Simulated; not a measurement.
# States layer by layer in Te/Co(0001)

The density of states of Te/Co(0001), projected onto the atoms of each layer (PBE, 7 × 7 k-points in the plane). Symbols along the top name the layers, the dashed line is the Fermi level. The brightest or darkest 1 % of values share one colour.

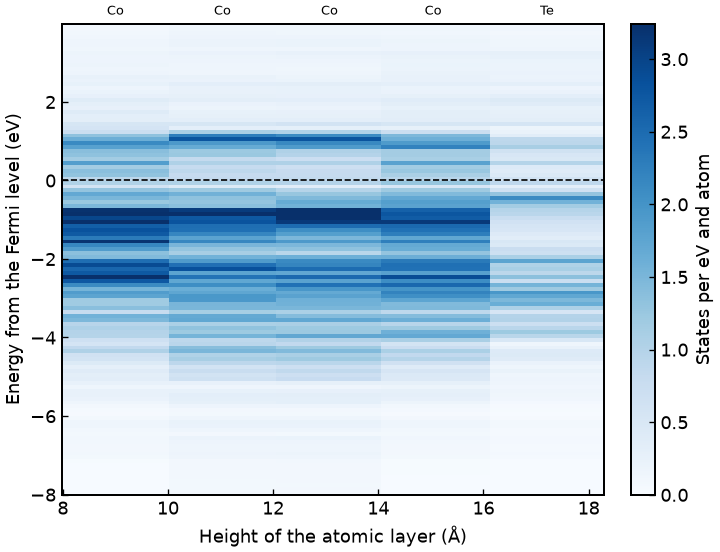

The filled Te states in this window gather around −2.8 eV: 42 % of them lie within 0.75 eV of it. Within 1 eV of the Fermi level the Co layers at 9.0 and 15.0 Å have the most states, 1.66 per eV and atom, and the Te layer at 17.2 Å (one atom a cell, where full layers have four) the fewest, 0.86. There is one Te atom to 21.8 Å² of surface. Te sits on the upper face alone, on top of metal atoms; whether it would rather sit elsewhere isn't told here. The lower face is bare. Spin–orbit coupling is left out.

Values given without a source come from calculations.

Cost of the run (relaxation of atoms and DOS, PBE, spin-polarised, Co16Te, 17 atoms, k-mesh 7×7×1, cutoff 420 eV): 13 min of wall time on 4 threads of Arm Neoverse V1, shared host.
